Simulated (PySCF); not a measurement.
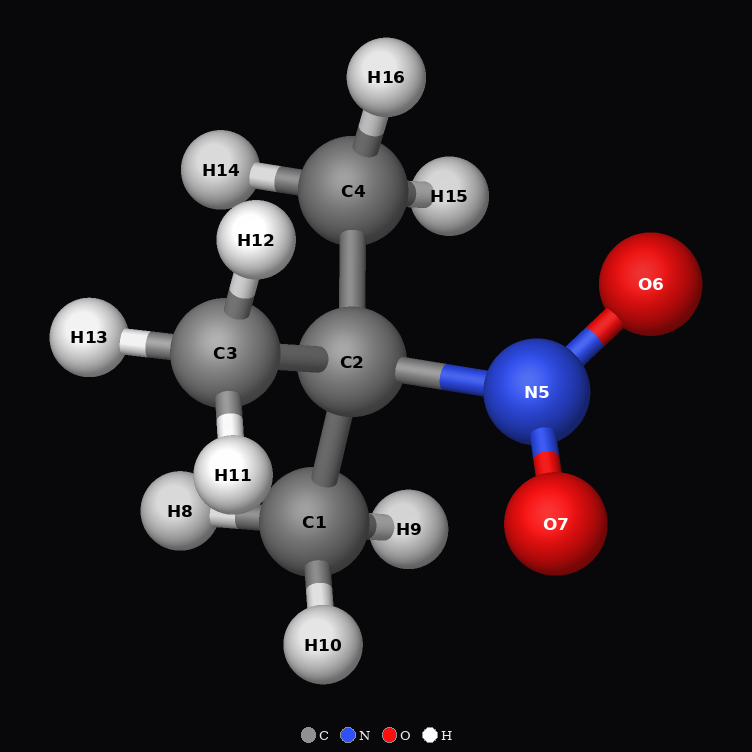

The computed structure is the end point of a PBE0-D3(BJ)/def2-SVP optimisation. No frequency run is at hand to confirm it as a minimum. Electric field gradients from the ground-state density, PBE0/pcSseg-1 (PySCF 2.14.0), non-relativistic apart from any core potentials.

Give the largest field-gradient component, the quadrupole coupling constant and the asymmetry for 14N at N5 (Q = 20.44 mb), 17O at O6 (Q = −25.6 mb), 17O at O7 (Q = −25.6 mb), 2H at H8 (Q = 2.86 mb), 2H at H9 (Q = 2.86 mb).

```
atom  V_zz (a.u.)  e²qQ/h (MHz)     η
  N5       −0.365         −1.75  0.55
  O6       −2.380         14.32  0.45
  O7       −2.307         13.88  0.52
  H8        0.292         0.196  0.04
  H9        0.289         0.194  0.03
```

Run time: the PBE0/pcSseg-1 NMR shielding run behind this (16 atoms in its input) took 18 s of wall time on one thread of Intel Xeon 6975P-C, with a peak memory of 0.96 GiB. The host was shared, so the time is rough.
